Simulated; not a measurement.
## C$_{2}$H$_{7}$NOSi: molecular dynamics (part 3 of 4)

Continued. System: C$_{2}$H$_{7}$NOSi, SMILES C=C(O)N[SiH3]. Method: RKS revPBE-D4/STO-3G. It belongs to a series of runs on one base structure; here: dynamics from the start.

Geometry of the input (Å):
```
C  -1.4789  0.7072  0.4039
C  -0.6245  -0.2802  0.7991
O  -0.9931  -1.1591  1.8702
N  0.6478  -0.6230  0.1797
Si 1.1625  0.2560  -1.2915
H  -2.4867  0.7765  0.8322
H  -1.1799  1.4677  -0.3276
H  -0.3165  -1.9354  1.7215
H  1.4047  -0.6679  0.9195
H  1.3195  1.6967  -1.0879
H  0.1682  0.0174  -2.3270
H  2.4537  -0.3112  -1.6582
```

What the program printed, continued:
```
md step   185: t =    92.50 fs  T =   275.1 K  F+E_penalty+E_count = -13434.05273716 eV  E_kin = 0.355596 eV  conserved = -13433.99357552 eV  (21 SCF iters, 3 dispersion substeps)
md step   186: t =    93.00 fs  T =   282.4 K  F+E_penalty+E_count = -13434.06113324 eV  E_kin = 0.365074 eV  conserved = -13433.99379894 eV  (21 SCF iters, 3 dispersion substeps)
md step   187: t =    93.50 fs  T =   301.2 K  F+E_penalty+E_count = -13434.08455696 eV  E_kin = 0.389367 eV  conserved = -13433.99429818 eV  (21 SCF iters, 3 dispersion substeps)
md step   188: t =    94.00 fs  T =   325.5 K  F+E_penalty+E_count = -13434.11512461 eV  E_kin = 0.420791 eV  conserved = -13433.99491080 eV  (22 SCF iters, 3 dispersion substeps)
md step   189: t =    94.50 fs  T =   348.1 K  F+E_penalty+E_count = -13434.14324646 eV  E_kin = 0.449975 eV  conserved = -13433.99542086 eV  (22 SCF iters, 3 dispersion substeps)
md step   190: t =    95.00 fs  T =   363.0 K  F+E_penalty+E_count = -13434.16100866 eV  E_kin = 0.469173 eV  conserved = -13433.99563393 eV  (22 SCF iters, 3 dispersion substeps)
md step   191: t =    95.50 fs  T =   367.5 K  F+E_penalty+E_count = -13434.16510248 eV  E_kin = 0.475086 eV  conserved = -13433.99549432 eV  (22 SCF iters, 3 dispersion substeps)
md step   192: t =    96.00 fs  T =   363.3 K  F+E_penalty+E_count = -13434.15756942 eV  E_kin = 0.469553 eV  conserved = -13433.99516140 eV  (22 SCF iters, 3 dispersion substeps)
md step   193: t =    96.50 fs  T =   353.7 K  F+E_penalty+E_count = -13434.14335850 eV  E_kin = 0.457203 eV  conserved = -13433.99492288 eV  (22 SCF iters, 3 dispersion substeps)
md step   194: t =    97.00 fs  T =   341.5 K  F+E_penalty+E_count = -13434.12607309 eV  E_kin = 0.441450 eV  conserved = -13433.99495480 eV  (22 SCF iters, 3 dispersion substeps)
md step   195: t =    97.50 fs  T =   326.5 K  F+E_penalty+E_count = -13434.10538456 eV  E_kin = 0.422059 eV  conserved = -13433.99515344 eV  (22 SCF iters, 3 dispersion substeps)
md step   196: t =    98.00 fs  T =   306.7 K  F+E_penalty+E_count = -13434.07847447 eV  E_kin = 0.396479 eV  conserved = -13433.99524000 eV  (22 SCF iters, 3 dispersion substeps)
md step   197: t =    98.50 fs  T =   281.3 K  F+E_penalty+E_count = -13434.04403400 eV  E_kin = 0.363567 eV  conserved = -13433.99502959 eV  (22 SCF iters, 3 dispersion substeps)
md step   198: t =    99.00 fs  T =   252.4 K  F+E_penalty+E_count = -13434.00505337 eV  E_kin = 0.326248 eV  conserved = -13433.99457027 eV  (22 SCF iters, 3 dispersion substeps)
md step   199: t =    99.50 fs  T =   225.1 K  F+E_penalty+E_count = -13433.96825028 eV  E_kin = 0.291028 eV  conserved = -13433.99407326 eV  (22 SCF iters, 3 dispersion substeps)
md step   200: t =   100.00 fs  T =   205.1 K  F+E_penalty+E_count = -13433.94103773 eV  E_kin = 0.265136 eV  conserved = -13433.99374472 eV  (22 SCF iters, 3 dispersion substeps)
md step   201: t =   100.50 fs  T =   196.1 K  F+E_penalty+E_count = -13433.92841136 eV  E_kin = 0.253517 eV  conserved = -13433.99367805 eV  (22 SCF iters, 3 dispersion substeps)
md step   202: t =   101.00 fs  T =   199.0 K  F+E_penalty+E_count = -13433.93139673 eV  E_kin = 0.257265 eV  conserved = -13433.99385623 eV  (22 SCF iters, 3 dispersion substeps)
md step   203: t =   101.50 fs  T =   211.7 K  F+E_penalty+E_count = -13433.94714446 eV  E_kin = 0.273650 eV  conserved = -13433.99421390 eV  (22 SCF iters, 3 dispersion substeps)
md step   204: t =   102.00 fs  T =   229.7 K  F+E_penalty+E_count = -13433.96984068 eV  E_kin = 0.296958 eV  conserved = -13433.99468783 eV  (22 SCF iters, 3 dispersion substeps)
md step   205: t =   102.50 fs  T =   247.2 K  F+E_penalty+E_count = -13433.99173979 eV  E_kin = 0.319520 eV  conserved = -13433.99521121 eV  (21 SCF iters, 3 dispersion substeps)
md step   206: t =   103.00 fs  T =   257.6 K  F+E_penalty+E_count = -13434.00433914 eV  E_kin = 0.332917 eV  conserved = -13433.99568253 eV  (22 SCF iters, 3 dispersion substeps)
md step   207: t =   103.50 fs  T =   255.1 K  F+E_penalty+E_count = -13434.00011274 eV  E_kin = 0.329723 eV  conserved = -13433.99594913 eV  (22 SCF iters, 3 dispersion substeps)
md step   208: t =   104.00 fs  T =   236.7 K  F+E_penalty+E_count = -13433.97499104 eV  E_kin = 0.305973 eV  conserved = -13433.99583569 eV  (22 SCF iters, 3 dispersion substeps)
md step   209: t =   104.50 fs  T =   204.1 K  F+E_penalty+E_count = -13433.93106322 eV  E_kin = 0.263790 eV  conserved = -13433.99523194 eV  (22 SCF iters, 3 dispersion substeps)
md step   210: t =   105.00 fs  T =   164.6 K  F+E_penalty+E_count = -13433.87811351 eV  E_kin = 0.212822 eV  conserved = -13433.99421883 eV  (22 SCF iters, 3 dispersion substeps)
md step   211: t =   105.50 fs  T =   130.5 K  F+E_penalty+E_count = -13433.83213548 eV  E_kin = 0.168713 eV  conserved = -13433.99313997 eV  (22 SCF iters, 3 dispersion substeps)
md step   212: t =   106.00 fs  T =   114.4 K  F+E_penalty+E_count = -13433.80991880 eV  E_kin = 0.147821 eV  conserved = -13433.99248632 eV  (14 SCF iters, 3 dispersion substeps)
md step   213: t =   106.50 fs  T =   123.8 K  F+E_penalty+E_count = -13433.82159938 eV  E_kin = 0.160068 eV  conserved = -13433.99258936 eV  (14 SCF iters, 3 dispersion substeps)
md step   214: t =   107.00 fs  T =   157.9 K  F+E_penalty+E_count = -13433.86567453 eV  E_kin = 0.204164 eV  conserved = -13433.99337887 eV  (22 SCF iters, 3 dispersion substeps)
md step   215: t =   107.50 fs  T =   207.7 K  F+E_penalty+E_count = -13433.92994426 eV  E_kin = 0.268422 eV  conserved = -13433.99446096 eV  (22 SCF iters, 3 dispersion substeps)
md step   216: t =   108.00 fs  T =   260.1 K  F+E_penalty+E_count = -13433.99734465 eV  E_kin = 0.336257 eV  conserved = -13433.99541371 eV  (22 SCF iters, 3 dispersion substeps)
md step   217: t =   108.50 fs  T =   303.6 K  F+E_penalty+E_count = -13434.05246111 eV  E_kin = 0.392475 eV  conserved = -13433.99599520 eV  (22 SCF iters, 3 dispersion substeps)
md step   218: t =   109.00 fs  T =   330.5 K  F+E_penalty+E_count = -13434.08551377 eV  E_kin = 0.427267 eV  conserved = -13433.99615373 eV  (22 SCF iters, 3 dispersion substeps)
md step   219: t =   109.50 fs  T =   338.4 K  F+E_penalty+E_count = -13434.09345298 eV  E_kin = 0.437427 eV  conserved = -13433.99593551 eV  (22 SCF iters, 3 dispersion substeps)
md step   220: t =   110.00 fs  T =   329.5 K  F+E_penalty+E_count = -13434.07937935 eV  E_kin = 0.425866 eV  conserved = -13433.99541922 eV  (22 SCF iters, 3 dispersion substeps)
md step   221: t =   110.50 fs  T =   309.7 K  F+E_penalty+E_count = -13434.05126051 eV  E_kin = 0.400364 eV  conserved = -13433.99471400 eV  (21 SCF iters, 3 dispersion substeps)
md step   222: t =   111.00 fs  T =   287.6 K  F+E_penalty+E_count = -13434.02008357 eV  E_kin = 0.371708 eV  conserved = -13433.99398258 eV  (21 SCF iters, 3 dispersion substeps)
md step   223: t =   111.50 fs  T =   271.6 K  F+E_penalty+E_count = -13433.99721532 eV  E_kin = 0.351073 eV  conserved = -13433.99343301 eV  (21 SCF iters, 3 dispersion substeps)
md step   224: t =   112.00 fs  T =   268.3 K  F+E_penalty+E_count = -13433.99114205 eV  E_kin = 0.346811 eV  conserved = -13433.99325650 eV  (21 SCF iters, 3 dispersion substeps)
md step   225: t =   112.50 fs  T =   279.8 K  F+E_penalty+E_count = -13434.00455415 eV  E_kin = 0.361620 eV  conserved = -13433.99353051 eV  (21 SCF iters, 3 dispersion substeps)
md step   226: t =   113.00 fs  T =   302.9 K  F+E_penalty+E_count = -13434.03324163 eV  E_kin = 0.391481 eV  conserved = -13433.99414154 eV  (22 SCF iters, 3 dispersion substeps)
md step   227: t =   113.50 fs  T =   330.6 K  F+E_penalty+E_count = -13434.06787149 eV  E_kin = 0.427396 eV  conserved = -13433.99480407 eV  (22 SCF iters, 3 dispersion substeps)
md step   228: t =   114.00 fs  T =   355.5 K  F+E_penalty+E_count = -13434.09830466 eV  E_kin = 0.459544 eV  conserved = -13433.99519740 eV  (22 SCF iters, 3 dispersion substeps)
md step   229: t =   114.50 fs  T =   37
md step   393: t =   196.50 fs  T =   411.8 K  F+E_penalty+E_count = -13433.85440983 eV  E_kin = 0.532240 eV  conserved = -13433.99140518 eV  (21 SCF iters, 3 dispersion substeps)
md step   394: t =   197.00 fs  T =   427.2 K  F+E_penalty+E_count = -13433.87357098 eV  E_kin = 0.552207 eV  conserved = -13433.99165414 eV  (21 SCF iters, 3 dispersion substeps)
md step   395: t =   197.50 fs  T =   464.1 K  F+E_penalty+E_count = -13433.92091615 eV  E_kin = 0.599915 eV  conserved = -13433.99240442 eV  (22 SCF iters, 3 dispersion substeps)
md step   396: t =   198.00 fs  T =   513.5 K  F+E_penalty+E_count = -13433.98464189 eV  E_kin = 0.663711 eV  conserved = -13433.99353354 eV  (22 SCF iters, 3 dispersion substeps)
md step   397: t =   198.50 fs  T =   561.9 K  F+E_penalty+E_count = -13434.04715232 eV  E_kin = 0.726250 eV  conserved = -13433.99478718 eV  (22 SCF iters, 3 dispersion substeps)
md step   398: t =   199.00 fs  T =   594.7 K  F+E_penalty+E_count = -13434.08923591 eV  E_kin = 0.768656 eV  conserved = -13433.99578432 eV  (22 SCF iters, 3 dispersion substeps)
md step   399: t =   199.50 fs  T =   600.7 K  F+E_penalty+E_count = -13434.09612509 eV  E_kin = 0.776523 eV  conserved = -13433.99609938 eV  (21 SCF iters, 3 dispersion substeps)
these checks for a lower state are left out or cut short: stability, starts, cluster_reference, orbital_swaps, neighbouring_geometries, increment
526 factors; integrals over basis functions are off by at most 1.6e-5 eV
mean field -13433.26079819 eV, -493.6632289425 hartree, gradient 3.9e-6 eV, S^2 0.000000; 0 other end points of the search recorded, 0 dependent functions left out
the calculation of the forces begins
reference -13433.26082824 eV, -493.6632300467 hartree; 24, 24 occupied and 12, 12 virtual orbitals, 526 factors
md step   400: t =   200.00 fs  T =   577.3 K  F+E_penalty+E_count = -13434.06396880 eV  E_kin = 0.746197 eV  conserved = -13433.99546864 eV  (20 SCF iters, 3 dispersion substeps)
```

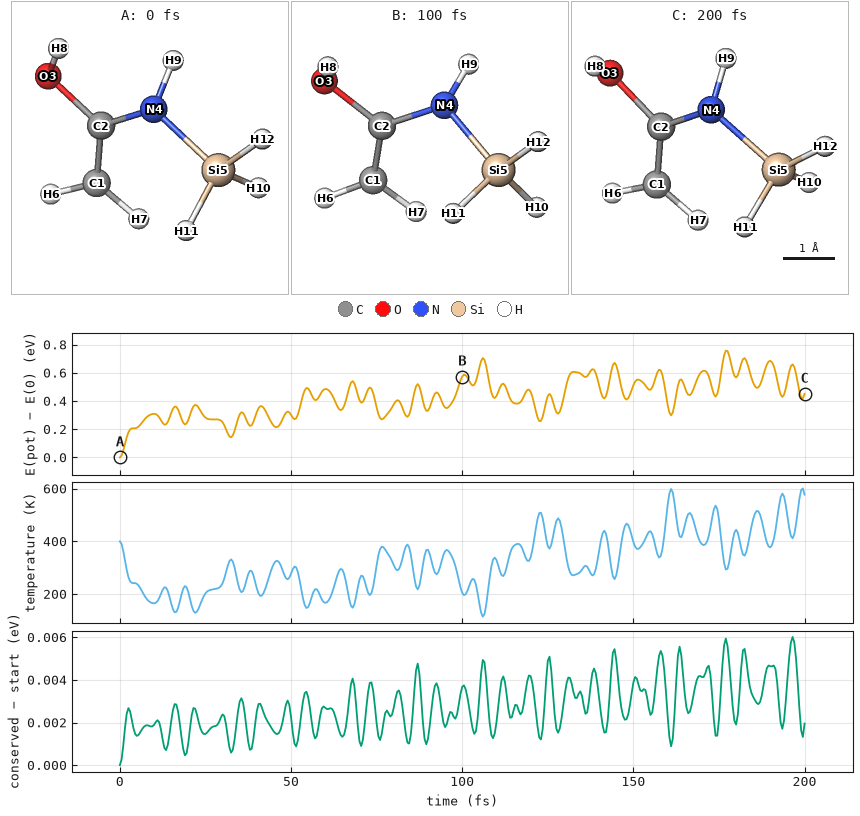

**Figure 1.** Frames of the molecular dynamics (ball-and-stick, seen at a tilt) above the curves, on which the letters mark them. The trajectory kept here has 401 frames over 200 fs. The temperature starts at 400 K, ranges from 114 to 601 K and averages 389 K over the second half. The potential energy ends 0.450 eV above its first value. The conserved quantity stays within 0.006 eV. After an unweighted best fit of the last frame on the first, the root-mean-square displacement is 0.19 Å, and H8 has moved furthest (0.40 Å).

```
Total energy: -13434.06399884 eV, -493.6927460218 hartree
Atom 0 at    -1.493759     0.685876     0.344728 Å, force    -0.092334     0.087251     0.175662 eV/Å
Atom 1 at    -0.639903    -0.248073     0.792566 Å, force     2.343018    -3.386329     0.322408 eV/Å
Atom 2 at    -0.941404    -1.105833     1.945440 Å, force    -0.457777     2.625619     0.309233 eV/Å
Atom 3 at     0.652476    -0.736219     0.111347 Å, force    -1.745748     0.650300     0.977416 eV/Å
Atom 4 at     1.168433     0.291887    -1.266764 Å, force    -0.497269    -0.152887     0.501167 eV/Å
Atom 5 at    -2.469527     0.779441     0.825605 Å, force    -0.288907     0.279660    -0.117859 eV/Å
Atom 6 at    -1.174948     1.320686    -0.472063 Å, force    -0.259024     0.693747    -0.357483 eV/Å
Atom 7 at    -0.845538    -2.041209     1.584999 Å, force     0.537606    -1.274294    -0.933615 eV/Å
Atom 8 at     1.373237    -0.877890     0.885156 Å, force    -0.117469     0.186435    -0.171488 eV/Å
Atom 9 at     1.152599     1.712240    -0.863858 Å, force     0.159120    -0.190605    -0.451375 eV/Å
Atom 10 at     0.206620    -0.065450    -2.284140 Å, force    -0.301801     0.444304    -0.314121 eV/Å
Atom 11 at     2.430390    -0.184112    -1.754982 Å, force     0.720585     0.036801     0.060055 eV/Å
Dipole moment:     0.334818    -0.042795    -0.133258 e Å
Checks for a lower state left out: stability, starts, cluster_reference, orbital_swaps, neighbouring_geometries, increment
```

Trajectory as extended XYZ (Å, eV, eV/Å), 17 of the 401 frames kept, from step=0 to step=400:
```
12
Properties=species:S:1:pos:R:3:forces:R:3 step=0 time_fs=0.0 energy=-13434.51446 temperature=400.0
C    -1.4789    0.7072    0.4039   -0.0010   0.0027   0.0043
C    -0.6245   -0.2802    0.7991    0.0026   0.0049   0.0065
O    -0.9931   -1.1591    1.8702   -0.0021   0.0012  -0.0015
N     0.6478   -0.6230    0.1797   -0.0081  -0.0017  -0.0047
Si    1.1625    0.2560   -1.2915    0.0044  -0.0037   0.0050
H    -2.4867    0.7765    0.8322    0.0017  -0.0027  -0.0040
H    -1.1799    1.4677   -0.3276   -0.0004  -0.0017  -0.0011
H    -0.3165   -1.9354    1.7215    0.0015  -0.0009  -0.0027
H     1.4047   -0.6679    0.9195    0.0040  -0.0005   0.0033
H     1.3195    1.6967   -1.0879   -0.0029   0.0033  -0.0003
H     0.1682    0.0174   -2.3270   -0.0023   0.0001  -0.0021
H     2.4537   -0.3112   -1.6582    0.0026  -0.0010  -0.0028
12
Properties=species:S:1:pos:R:3:forces:R:3 step=25 time_fs=12.5 energy=-13434.26988 temperature=215.8
C    -1.4882    0.7056    0.4242    0.2019  -0.0390  -0.0433
C    -0.6206   -0.2510    0.8513    0.5798  -1.0625  -0.3305
O    -1.0357   -1.1937    1.8795   -0.2861   1.6796  -0.0864
N     0.7091   -0.6006    0.2165   -0.7671   0.3673   0.3799
Si    1.1743    0.2531   -1.3316   -0.7950  -0.0470   0.7808
H    -2.5370    0.7927    0.7046   -0.2964  -0.3452   0.4974
H    -1.1776    1.4625   -0.2781    0.4739   0.6192  -0.5481
H    -0.6424   -2.0540    1.5162    0.7945  -1.0499  -0.3907
H     1.4696   -0.4929    0.9623   -0.2543  -0.0815  -0.1539
H     1.2542    1.7089   -1.1255    0.1543  -0.1881  -0.2167
H     0.1377   -0.0722   -2.2950   -0.1150   0.1224  -0.0568
H     2.4174   -0.3105   -1.8188    0.3095   0.0248   0.1683
12
Properties=species:S:1:pos:R:3:forces:R:3 step=50 time_fs=25.0 energy=-13434.23217 temperature=202.7
C    -1.4542    0.7066    0.4259    0.6261  -0.3885   0.3045
C    -0.5918   -0.2749    0.8426   -0.6601   0.7590  -0.5545
O    -1.0596   -1.1965    1.8467    0.8167  -1.2985  -0.7348
N     0.7036   -0.5442    0.2643    0.7172   0.1588  -1.0197
Si    1.1560    0.2364   -1.3399   -0.4179   0.7074   1.2758
H    -2.4552    0.6054    0.8531   -0.4614   0.6163  -0.2452
H    -1.1297    1.5689   -0.1983   -0.3977  -0.4265   0.3527
H    -0.6253   -2.1156    1.4821   -0.3744   1.2599   0.6666
H     1.4564   -0.4351    0.9983    0.1579  -0.1548   0.0655
H     1.3538    1.7069   -1.3411   -0.2575  -0.3941   0.2814
H     0.0790   -0.0382   -2.2672   -0.0064  -0.2911  -0.1941
H     2.4611   -0.2590   -1.6913    0.2573  -0.5478  -0.1983
12
Properties=species:S:1:pos:R:3:forces:R:3 step=75 time_fs=37.5 energy=-13434.27667 temperature=275.9
C    -1.4510    0.7120    0.4613   -0.1317   1.3289  -0.6415
C    -0.5851   -0.2886    0.8036   -0.4767   0.8939   0.0661
O    -1.0570   -1.2069    1.7790    0.6939  -1.1310   0.2841
N     0.7390   -0.4685    0.2474   -1.0451  -0.6002   0.9530
Si    1.1278    0.2152   -1.3040    0.1110   0.7057  -0.2976
H    -2.5061    0.8074    0.7962    0.5410  -0.5454   0.0472
H    -1.1029    1.5983   -0.1182   -0.0168  -0.6063   0.1477
H    -0.3485   -1.9827    1.7064   -0.3501   0.3364   0.0223
H     1.4820   -0.5640    0.9817    0.1129   0.0236  -0.0125
H     1.2724    1.7029   -1.2819    0.0457  -0.6912  -0.1673
H     0.1539   -0.2277   -2.2732   -0.4521   0.1733  -0.1039
H     2.3234   -0.4985   -1.6221    0.9679   0.1125  -0.2975
12
Properties=species:S:1:pos:R:3:forces:R:3 step=100 time_fs=50.0 energy=-13434.21252 temperature=277.1
C    -1.4351    0.7799    0.4616   -1.2988  -0.1416   0.1120
C    -0.6169   -0.2352    0.7923    1.4369  -1.6291   1.5633
O    -1.0171   -1.2740    1.7256   -2.0289   1.4343  -0.4046
N     0.7103   -0.4370    0.2929    0.4927  -0.1058  -0.5164
Si    1.1204    0.1779   -1.2940   -0.2782   2.0612   0.0401
H    -2.4844    0.7188    0.7909    0.1130   0.3211  -0.1395
H    -1.1070    1.5610   -0.2097    0.0346   0.5323  -0.3615
H    -0.1502   -1.7468    1.9016    1.5546  -0.8291   0.0451
H     1.4810   -0.6898    0.9649   -0.4332   0.1540   0.1168
H     1.2594    1.6773   -1.3377   -0.2233  -0.8683   0.1151
H     0.0314   -0.1810   -2.1697   -0.1197  -0.2118  -0.3401
H     2.4071   -0.2824   -1.6842    0.7503  -0.7171  -0.2303
```

The revPBE-D4/STO-3G dynamics run behind this (12 atoms in its input) took 11 min of wall time on one thread of Arm Neoverse V1, with a peak memory of 0.083 GiB. Launch command: `dft run input.yaml --threads 1 --pin off --max-ram 2048MiB --backend cpu --events-out ev --progress --plain --runs-dir out`. The host was shared with other jobs. The program was a development build.
